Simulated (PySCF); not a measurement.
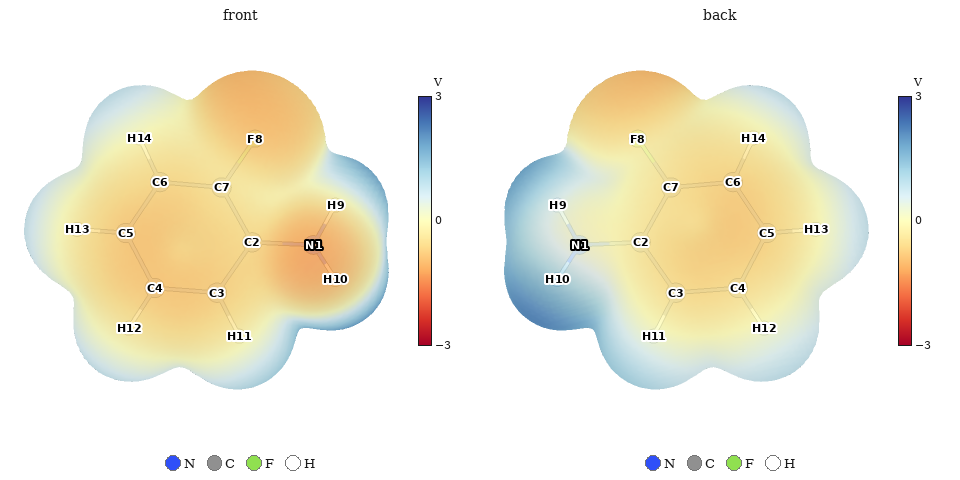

*C₆H₆FN (SMILES Nc1ccccc1F). The electrostatic potential painted on the density surface at 0.002 e/bohr³, seen from the front and from behind; the colour scale runs from red (negative) to blue (positive).*

Geometry: PBE0-D3(BJ)/def2-SVP.

Theory: WP04/pcSseg-1, SCF density, in a chloroform solvent model, non-relativistic in PySCF.

```xyz
14

N     2.2639    0.3978    0.1223
C     0.9178    0.1201    0.0442
C     0.4030   -1.1817   -0.0422
C    -0.9714   -1.4111   -0.0631
C    -1.8722   -0.3505    0.0036
C    -1.3817    0.9546    0.0846
C    -0.0162    1.1673    0.1024
F     0.4686    2.4191    0.1635
H     2.5275    1.3520   -0.0842
H     2.8926   -0.2986   -0.2533
H     1.1009   -2.0220   -0.0898
H    -1.3392   -2.4376   -0.1320
H    -2.9488   -0.5302   -0.0106
H    -2.0454    1.8203    0.1325
```

Question: Which sites attract a positive test charge, and which a negative one?

Answer: A positive charge is drawn to the negative regions and a negative charge to the positive ones. The most negative region (about −1.2 V) lies over N1, the most positive (about +2.1 V) over H10. N1 is a likely acceptor of a hydrogen bond.

Cost: the WP04/pcSseg-1 NMR shielding run behind this (14 atoms in its input) took 24 s of wall time on one thread of Arm Neoverse V2, with a peak memory of 0.95 GiB. The host was shared with other jobs.
